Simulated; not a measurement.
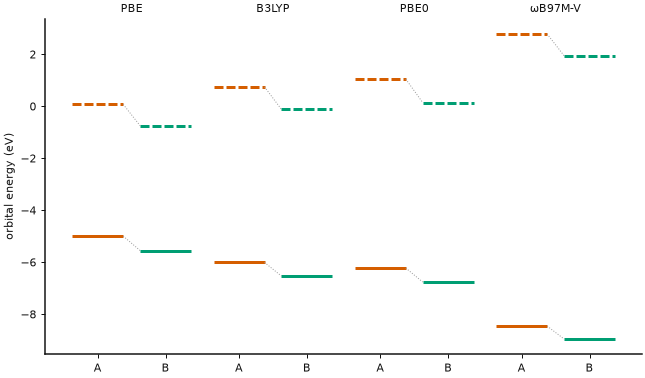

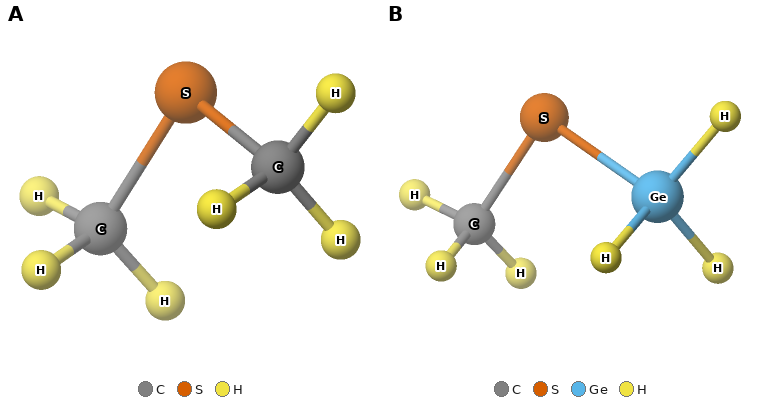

One change: A, C₂H₆S (SMILES CSC), becomes B, CH₆GeS (SMILES C[S][GeH3]). CH₃ on S is replaced by GeH₃. HOMO (solid) and LUMO (dashed) computed in def2-TZVPP at PBE0-D4/def2-TZVP geometries, both minima by their frequencies, gas phase. Empty levels above zero depend strongly on the basis.

What does the change do to HOMO and LUMO?

Answer. PBE: the HOMO falls by 0.56 eV, the LUMO falls by 0.82 eV, and the separation goes from 5.07 to 4.80 eV. B3LYP: the HOMO falls by 0.53 eV, the LUMO falls by 0.87 eV, and the separation goes from 6.75 to 6.41 eV. PBE0: the HOMO falls by 0.54 eV, the LUMO falls by 0.91 eV, and the separation goes from 7.27 to 6.90 eV. ωB97M-V: the HOMO falls by 0.50 eV, the LUMO falls by 0.84 eV, and the separation goes from 11.24 to 10.90 eV.

Do the functionals agree on the effect?

Answer. They agree on the direction for both levels; the HOMO shift lies between −0.56 and −0.50 eV and the LUMO shift between −0.91 and −0.82 eV, while the separations themselves differ by up to 6.2 eV between functionals.
